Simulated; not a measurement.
# Calculations on SiNH₆Cl

### Relaxation

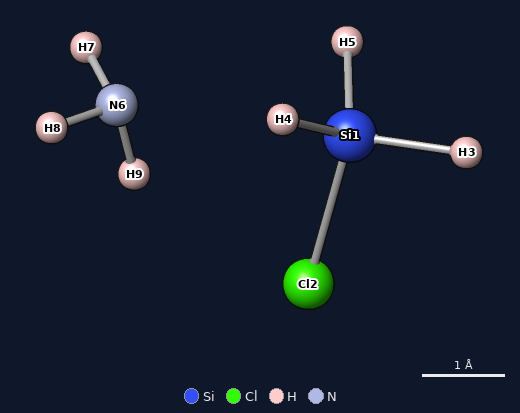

Starting structure of SiNH$_{6}$Cl. A ball-and-stick model, seen from a free direction.

The run was meant to prepare an end point of a later path (reaction) calculation, from a guessed geometry; whether the relaxed structure still is that end point isn't judged here.

Level of theory: RKS BLYP/def2-SVP.

The input:
```yaml
crystal:
  periodic: [false, false, false]
  atoms:
    - { symbol: Si, position_ang: [0.383397, 0.030082, -0.04446] }
    - { symbol: Cl, position_ang: [0.533884, -0.108755, 2.071562] }
    - { symbol: H, position_ang: [1.813161, 0.016018, -0.506764] }
    - { symbol: H, position_ang: [-0.223439, 1.327171, -0.457424] }
    - { symbol: H, position_ang: [-0.292378, -1.174056, -0.606859] }
    - { symbol: "N", position_ang: [-2.470569, 0.009954, 0.947806] }
    - { symbol: H, position_ang: [-3.213005, -0.676369, 0.743637] }
    - { symbol: H, position_ang: [-2.960907, 0.88342, 1.193045] }
    - { symbol: H, position_ang: [-2.020644, -0.307466, 1.83446] }
basis:
  gaussian: { orbitals: def2-SVP }
hamiltonian:
  xc: blyp
relax:
  f_tol: 0.03
  max_steps: 50
```

Run as
```bash
dft run input.yaml --threads 1 --pin off --max-ram 2048MiB --backend cpu --events-out ev --progress --plain --runs-dir out
```

Q: Predict the outcome.

A: The largest move after the best rigid fit is that of H9, 0.19 Å. By element the largest moves are H 0.19 Å, Cl 0.13 Å, Si 0.08 Å, N 0.07 Å. Near-neighbour distances that change, for instance: Si1–Cl2 2.126 → 2.111 Å, N6–H9 1.044 → 1.031 Å. The energy falls by 0.46 kcal/mol in 5 geometry steps. Largest force component: 0.43 eV/Å at the start, 0.02 eV/Å at the end.

Final geometry:

```xyz
9

Si    0.4580    0.0269   -0.0530
Cl    0.6603   -0.1196    2.0430
H     1.8651    0.0357   -0.5803
H    -0.1929    1.3140   -0.4326
H    -0.2402   -1.1721   -0.6003
N    -2.5281   -0.0017    0.9939
H    -3.2660   -0.6709    0.7266
H    -3.0141    0.8928    1.1574
H    -2.1926   -0.3052    1.9203
```

After the run, drawn alike:

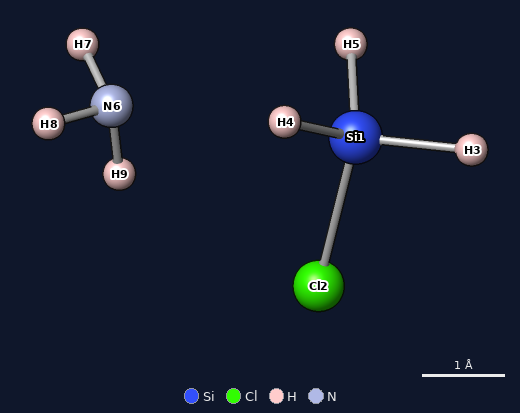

Limits of the set-up: the start holds two separate molecules, 2.6 Å apart at their closest, whose relative position is a soft coordinate and is computed without a dispersion correction.

### Relaxation

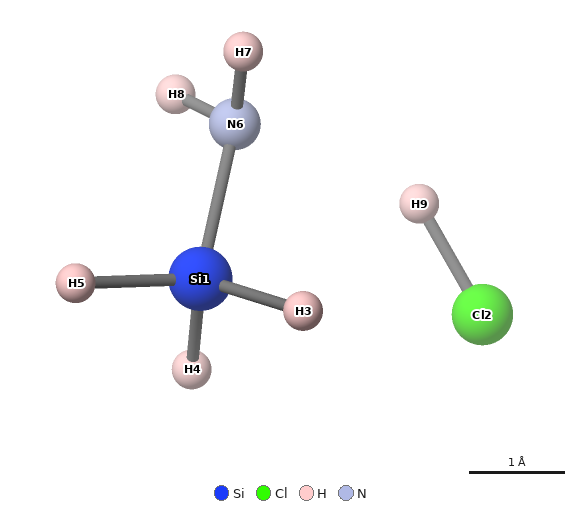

Starting structure of SiNH6Cl. The picture is a ball-and-stick view, seen at a tilt.

The run was meant to prepare an end point of a later path (reaction) calculation, from a guessed geometry; whether the relaxed structure still is that end point isn't judged here.

The calculation used RKS BLYP/def2-SVP.

The input:
```yaml
crystal:
  periodic: [false, false, false]
  atoms:
    - { symbol: Si, position_ang: [-0.520524, -0.050106, -0.295359] }
    - { symbol: Cl, position_ang: [0.449908, 0.648431, 2.827645] }
    - { symbol: H, position_ang: [0.469298, -1.038968, 0.222943] }
    - { symbol: H, position_ang: [-0.062854, 1.36518, -0.180321] }
    - { symbol: H, position_ang: [-0.737961, -0.34451, -1.760396] }
    - { symbol: "N", position_ang: [-2.026307, -0.212593, 0.682978] }
    - { symbol: H, position_ang: [-2.456571, -1.145298, 0.691793] }
    - { symbol: H, position_ang: [-2.75969, 0.478664, 0.485572] }
    - { symbol: H, position_ang: [-0.8058, 0.2992, 2.500144] }
basis:
  gaussian: { orbitals: def2-SVP }
hamiltonian:
  xc: blyp
relax:
  f_tol: 0.03
  max_steps: 50
output:
  orbitals: {}
```

Launched with:
```bash
dft run input.yaml --threads 1 --pin off --max-ram 2048MiB --backend cpu --events-out ev --progress --plain --runs-dir out
```

### Predict the outcome.

The atom that moves furthest after the best rigid fit is Cl2 (0.85 Å). By element the largest moves are Cl 0.85 Å, H 0.40 Å, N 0.30 Å, Si 0.20 Å. Among the contacts that change: Si1–N6 1.803 → 1.785 Å, Si1–H5 1.510 → 1.504 Å, Cl2–H9 1.344 → 1.348 Å. Over 8 accepted moves (9 points after the start) the energy falls by 5.11 kcal/mol. The largest force component goes from 0.6 to 0.0094 eV/Å. The line search rejected the trial step at point 5 of the run, counted from 0. The run took 27 s on 1 thread of Arm Neoverse V1 (shared host), peak memory 0.1 GiB.

History of the run:

```tsv
step	E − E(0), kcal/mol	largest force component, eV/Å	note
0	0.00	0.5964	
1	-1.86	0.9117	
2	-3.47	0.4265	
3	-4.42	0.2658	
4	-4.93	0.1844	
5	-4.53	0.4464	rejected
6	-5.05	0.0639	
7	-5.07	0.0535	
8	-5.10	0.0668	
9	-5.11	0.0094
```

Final geometry:

```xyz
9

Si   -0.5037   -0.0755   -0.4958
Cl   -0.1700    0.5964    3.4081
H     0.5448   -1.0738   -0.1248
H     0.0363    1.3180   -0.5069
H    -1.0223   -0.4054   -1.8690
N    -1.7489   -0.1354    0.7820
H    -2.1719   -1.0565    0.9549
H    -2.5086    0.5532    0.7026
H    -0.9062    0.2790    2.3240
```

After the run, drawn alike:

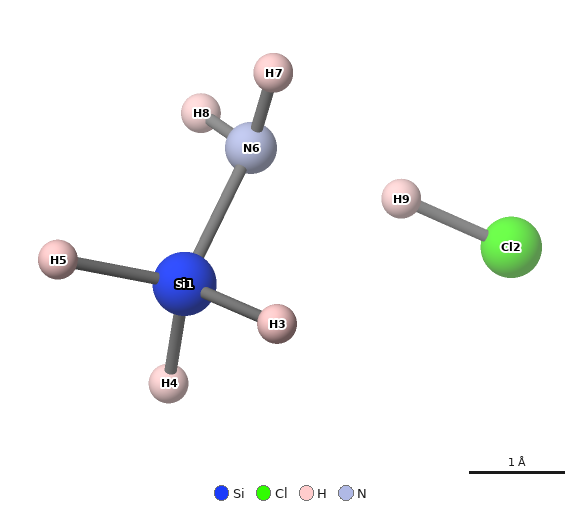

Limits of the set-up: the start holds two separate molecules, 2.2 Å apart at their closest, whose relative position is a soft coordinate and is computed without a dispersion correction.

### Path

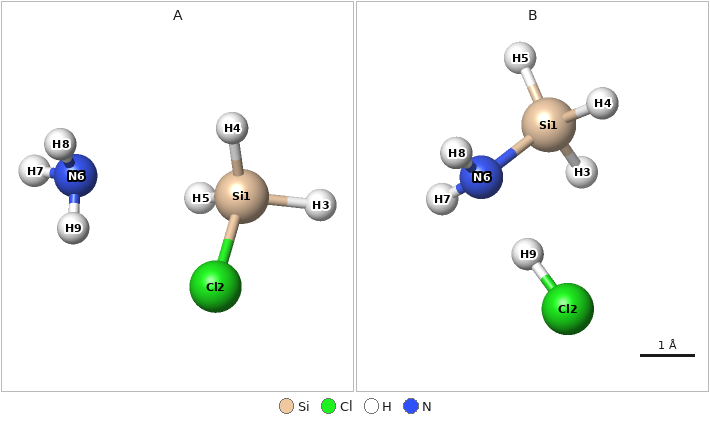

The two relaxed end points of a path for SiNH6Cl, made up at the start of SiH3Cl and NH$_{3}$. Style: ball-and-stick. Shown at a tilt.

Computed with RKS BLYP/def2-SVP.

Run with 9 movable images; climbing image; force threshold 0.05 eV/Å; iteration limit 60.

Start:
```xyz
9

Si    0.4580    0.0271   -0.0531
Cl    0.6604   -0.1193    2.0429
H     1.8650    0.0361   -0.5805
H    -0.1931    1.3141   -0.4326
H    -0.2401   -1.1720   -0.6003
N    -2.5281   -0.0020    0.9940
H    -3.2659   -0.6713    0.7267
H    -3.0142    0.8925    1.1575
H    -2.1925   -0.3054    1.9204
```

End:
```xyz
9

Si   -0.4261    0.0272   -0.4633
Cl   -0.3976    0.3890    3.4954
H     0.6327   -0.9615   -0.0957
H     0.0569    1.4347   -0.3243
H    -0.8323   -0.2070   -1.8928
N    -1.7555   -0.1795    0.7102
H    -2.1524   -1.1257    0.7780
H    -2.5346    0.4867    0.6294
H    -1.0416    0.1361    2.3382
```

### Predict the minimum-energy path and its barrier.

The highest point, image 5, lies 69.5 kJ/mol above the start and 43.4 kJ/mol above the end; the end is at +26.1 kJ/mol relative to the start. Breaking: N6–H9 (1.03 → 1.08 at the top → 1.81 Å), Si1–Cl2 (2.11 → 2.68 at the top → 3.98 Å). Forming: Cl2–H9 (2.86 → 1.97 at the top → 1.35 Å), Si1–N6 (3.16 → 1.94 at the top → 1.79 Å). The band converged in 17 iterations. The largest component of the band force went from 6.1 to 0.042 eV/Å. The climbing image converged on the top of the path. Its vibrational analysis gives one imaginary mode (129i cm⁻¹), as a transition state must have.

Energies of the converged images:

```json
{"image": "0", "path (Å)": "0.00", "E (kJ/mol)": "0.0"}
{"image": "1", "path (Å)": "0.80", "E (kJ/mol)": "0.0"}
{"image": "2", "path (Å)": "1.59", "E (kJ/mol)": "7.6"}
{"image": "3", "path (Å)": "2.39", "E (kJ/mol)": "41.0"}
{"image": "4", "path (Å)": "3.19", "E (kJ/mol)": "64.6"}
{"image": "5", "path (Å)": "3.98", "E (kJ/mol)": "69.5"}
{"image": "6", "path (Å)": "4.33", "E (kJ/mol)": "65.4"}
{"image": "7", "path (Å)": "4.68", "E (kJ/mol)": "49.0"}
{"image": "8", "path (Å)": "5.03", "E (kJ/mol)": "31.8"}
{"image": "9", "path (Å)": "5.38", "E (kJ/mol)": "26.8"}
{"image": "10", "path (Å)": "5.73", "E (kJ/mol)": "26.1"}
```

The geometry at the top of the path:

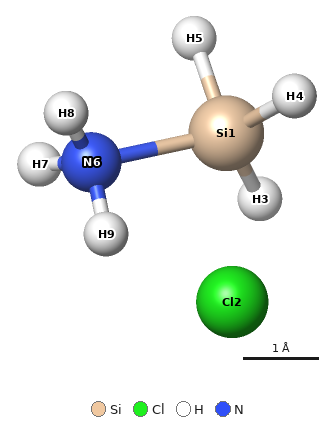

Limits of the set-up: the start holds two separate molecules, 2.9 Å apart at their closest, whose relative position is a soft coordinate and is computed without a dispersion correction.
